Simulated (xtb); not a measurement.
# SnSiH4Cl (SMILES [SiH3][SnH][Cl]) at 3 levels

Wanted: a comparison of 3 runs (GFN-FF, GFN2-xTB, GFN0-xTB) of SnSiH4Cl. 

Program for the calculation: xtb 6.7.1.

2 further runs of the same task are left out: 1 that didn't finish, 1 set aside as unsound or not needed.

## Step 1: The system as given

SnSiH4Cl has 7 atoms, charge 0, and is taken as a doublet. SMILES: `[SiH3][SnH][Cl]`. The shape was relaxed beforehand at GFN2-xTB.

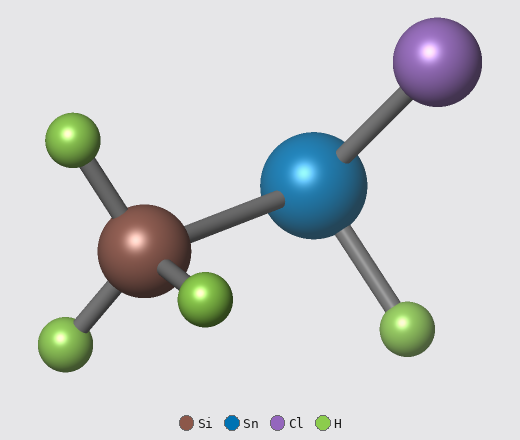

Viewed from a chosen angle; silicon brown, tin blue, chlorine purple, hydrogen green.

## Step 2: Energy and forces at GFN-FF (run 1)

coord

```
$coord
     -1.769350570487      0.846015268186     -0.734190724761  si
      1.873247712819     -2.708807126357      0.233471883245  sn
      5.382949116685     -0.023169932014     -0.553682195611  cl
     -4.177783839609     -0.301823277173     -0.006032005790  h
     -1.715168343042      1.310591207842     -3.460568524625  h
     -1.295352456373      3.150844302525      0.696857295443  h
      1.817107729109     -2.402340792096      3.737976540268  h
$end
```

Run with:

```
$ xtb --uhf 1 --gfnff --grad -- coord > run.log
```

Log:

```text
* xtb version 6.7.1
[...]
         ::                     SUMMARY                     ::
         :::::::::::::::::::::::::::::::::::::::::::::::::::::
         :: total energy              -0.458595402714 Eh    ::
         :: gradient norm              0.055710840873 Eh/a0 ::
         ::.................................................::
         :: bond energy               -0.472171746507 Eh    ::
         :: angle energy               0.015069718031 Eh    ::
         :: torsion energy             0.000008816221 Eh    ::
         :: repulsion energy           0.022373542159 Eh    ::
         :: electrostat energy        -0.020312660682 Eh    ::
         :: dispersion energy         -0.003544189330 Eh    ::
         :: HB energy                  0.000000000000 Eh    ::
         :: XB energy                  0.000000000000 Eh    ::
         :: bonded atm energy         -0.000018882605 Eh    ::
         :: external energy            0.000000000000 Eh    ::
         :: add. restraining           0.000000000000 Eh    ::
         :: total charge              -0.000000000000 e     ::
[...]
molecular dipole:
                 x           y           z       tot (Debye)
 q only:       -0.947      -0.592       0.101       2.849
           -------------------------------------------------
          | TOTAL ENERGY               -0.458595402714 Eh   |
          | GRADIENT NORM               0.055710840873 Eh/α |
           -------------------------------------------------
########################################################################
[WARNING] Runtime exception occurred
-1- gfnff_setup: Could not read topology file.
########################################################################
[...]
```

Standard error:

```text
normal termination of xtb
```

Run time: 0.021 s. Hardware: 1 thread of Intel Xeon 6975P-C (Granite Rapids), shared host.

## Step 3: Energy and forces at GFN2-xTB (run 2)

xtb.inp

```
$chrg 0
$spin 1
$end
```

geom.xyz

```xyz
7

Si    -0.936300     0.447692    -0.388517
Sn     0.991280    -1.433439     0.123548
Cl     2.848534    -0.012261    -0.292996
H     -2.210788    -0.159718    -0.003192
H     -0.907628     0.693535    -1.831254
H     -0.685471     1.667355     0.368761
H      0.961572    -1.271264     1.978052
```

Run with:

```
$ xtb -I xtb.inp --json --grad --parallel 1 -- geom.xyz | tee geom.out
```

Log:

```text
* xtb version 6.7.1
[...]
          :  # basis functions                  34          :
[...]
          :  # electrons                        19          :
[...]
          :  Hamiltonian                  GFN2-xTB          :
[...]
          :  net charge                          0          :
          :  unpaired electrons                  1          :
[...]
   *** convergence criteria satisfied after 16 iterations ***
[...]
         ::                     SUMMARY                     ::
         :::::::::::::::::::::::::::::::::::::::::::::::::::::
         :: total energy             -10.457079631517 Eh    ::
         :: gradient norm              0.000341589063 Eh/a0 ::
         :: HOMO-LUMO gap              3.305209662248 eV    ::
         ::.................................................::
         :: SCC energy               -10.487563209747 Eh    ::
         :: -> isotropic ES            0.019168254279 Eh    ::
         :: -> anisotropic ES          0.003158780404 Eh    ::
         :: -> anisotropic XC          0.001453202756 Eh    ::
         :: -> dispersion             -0.005174415590 Eh    ::
         :: repulsion energy           0.030483578230 Eh    ::
         :: add. restraining           0.000000000000 Eh    ::
         :: total charge              -0.000000000000 e     ::
         :::::::::::::::::::::::::::::::::::::::::::::::::::::
[...]
        10        1.0000           -0.3479888              -9.4693 (HOMO)
        11                         -0.2265246              -6.1640 (LUMO)
[...]
     #   Z          covCN         q      C6AA      α(0)
     1  14 Si       3.602     0.423   100.005    19.206
     2  50 Sn       2.492     0.246   393.744    39.660
     3  17 Cl       0.804    -0.310   108.983    15.970
     4   1 H        0.918    -0.062     4.392     3.278
     5   1 H        0.918    -0.058     4.300     3.243
     6   1 H        0.920    -0.039     3.831     3.061
     7   1 H        0.843    -0.199    10.866     5.167
[...]
     #   Z sym  total        # sym  WBO       # sym  WBO       # sym  WBO
 ---------------------------------------------------------------------------
     1  14 Si   3.300 --     6 H    0.889     4 H    0.885     5 H    0.883
                             2 Sn   0.514
     2  50 Sn   2.537 --     3 Cl   1.090     7 H    0.855     1 Si   0.514
     3  17 Cl   1.176 --     2 Sn   1.090
     4   1 H    0.996 --     1 Si   0.885
     5   1 H    0.996 --     1 Si   0.883
     6   1 H    0.998 --     1 Si   0.889
     7   1 H    0.959 --     2 Sn   0.855
 ---------------------------------------------------------------------------
[...]
molecular dipole:
                 x           y           z       tot (Debye)
 q only:       -1.912      -0.002      -0.652
   full:       -1.685      -0.544      -0.840       4.981
molecular quadrupole (traceless):
[...]
          | TOTAL ENERGY              -10.457079631517 Eh   |
          | GRADIENT NORM               0.000341589063 Eh/α |
          | HOMO-LUMO GAP               3.305209662248 eV   |
           -------------------------------------------------
[...]
```

Standard error:

```text
normal termination of xtb
```

Run time: 0.03 s. Hardware: 1 thread of Intel Xeon 6975P-C (Granite Rapids), shared host.

## Step 4: Energy and forces at GFN0-xTB (run 3)

detailed.inp

```
$chrg 0
$spin 1
$end
```

input.xyz

```xyz
7

Si    -0.93630     0.44769    -0.38852
Sn     0.99128    -1.43344     0.12355
Cl     2.84853    -0.01226    -0.29300
H     -2.21079    -0.15972    -0.00319
H     -0.90763     0.69354    -1.83125
H     -0.68547     1.66736     0.36876
H      0.96157    -1.27126     1.97805
```

Run with:

```
$ xtb input.xyz --gfn 0 --input detailed.inp --grad --parallel 1 > xtb.out 2> xtb.err
```

Log:

```text
* xtb version 6.7.1
[...]
          :  # basis functions                  38          :
[...]
          :  # electrons                        19          :
[...]
 Zeroth order Hamiltonian       ...        0 min,  0.000 sec ( 11.478%)
[...]
         ::                     SUMMARY                     ::
         :::::::::::::::::::::::::::::::::::::::::::::::::::::
         :: total energy             -10.758855876504 Eh    ::
         :: gradient norm              0.025481505950 Eh/a0 ::
         :: HOMO-LUMO gap              3.386832987571 eV    ::
         ::.................................................::
         :: H0 energy                -10.737498342514 Eh    ::
         :: repulsion energy           0.037529195725 Eh    ::
         :: electrostat energy        -0.057246005691 Eh    ::
         :: -> Gsolv                   0.000000000000 Eh    ::
         ::    -> Gsasa                0.000000000000 Eh    ::
         ::    -> Gshift               0.000000000000 Eh    ::
         :: dispersion energy         -0.001640724024 Eh    ::
         :: short-range corr.          0.000000000000 Eh    ::
         :: add. restraining           0.000000000000 Eh    ::
         :: total charge               0.000000000000 e     ::
         :::::::::::::::::::::::::::::::::::::::::::::::::::::
[...]
        10        1.0000           -0.3659950              -9.9592 (HOMO)
        11                         -0.2415312              -6.5724 (LUMO)
[...]
     #   Z          covCN         q      C6AA      α(0)
     1  14 Si       3.602     0.408   141.334    22.035
     2  50 Sn       2.492     0.295   397.846    39.751
     3  17 Cl       0.804    -0.325   107.407    15.841
     4   1 H        0.918    -0.120     6.311     3.929
     5   1 H        0.918    -0.107     5.826     3.775
     6   1 H        0.920    -0.101     5.601     3.701
     7   1 H        0.843    -0.050     4.125     3.184
[...]
     #   Z sym  total        # sym  WBO       # sym  WBO       # sym  WBO
 ---------------------------------------------------------------------------
     1  14 Si   3.338 --     6 H    0.870     5 H    0.867     4 H    0.867
                             2 Sn   0.618
     2  50 Sn   2.769 --     3 Cl   1.156     7 H    0.880     1 Si   0.618
     3  17 Cl   1.262 --     2 Sn   1.156
     4   1 H    0.924 --     1 Si   0.867
     5   1 H    0.924 --     1 Si   0.867
     6   1 H    0.925 --     1 Si   0.870
     7   1 H    0.950 --     2 Sn   0.880
 ---------------------------------------------------------------------------
[...]
          | TOTAL ENERGY              -10.758855876504 Eh   |
          | GRADIENT NORM               0.025481505950 Eh/α |
          | HOMO-LUMO GAP               3.386832987571 eV   |
           -------------------------------------------------
[...]
```

Standard error:

```text
normal termination of xtb
```

Run time: 0.025 s. Hardware: 1 thread of Intel Xeon 6975P-C (Granite Rapids), shared host.

## Step 5: All runs side by side

| run | level | energy (Eh) | dipole moment (D) | dispersion energy (kJ/mol) | largest force (eV/Å) | wall time |
| --- | --- | --- | --- | --- | --- | --- |
| 1 | GFN-FF | -0.458595 | 2.85 | -9.31 | 1.666 | 0.021 s |
| 2 | GFN2-xTB | -10.457080 | 4.98 | -13.59 | 0.011 | 0.03 s |
| 3 | GFN0-xTB | -10.758856 | 5.08 | -4.31 | 0.912 | 0.025 s |

## Step 6: Outcome

| quantity | value |
| --- | --- |
| run 3: total energy | -10.75886 Eh |
| run 3: dipole moment | 5.08 D |
| run 3: HOMO energy (partly filled) | -9.96 eV |
| run 3: LUMO energy | -6.57 eV |
| run 3: dispersion energy | -4.31 kJ/mol |
| run 3: largest force on an atom | 0.912 eV/Å |
| run 3: mean polarisability (D4 model) | 92.2 bohr³ |

The dipole moment (its size) runs from 2.85 D (GFN-FF) to 5.08 D (GFN0-xTB). Force-field and semi-empirical energies have zeros of their own, so their totals don't compare. All runs together took 0.076 s, the longest 0.03 s.
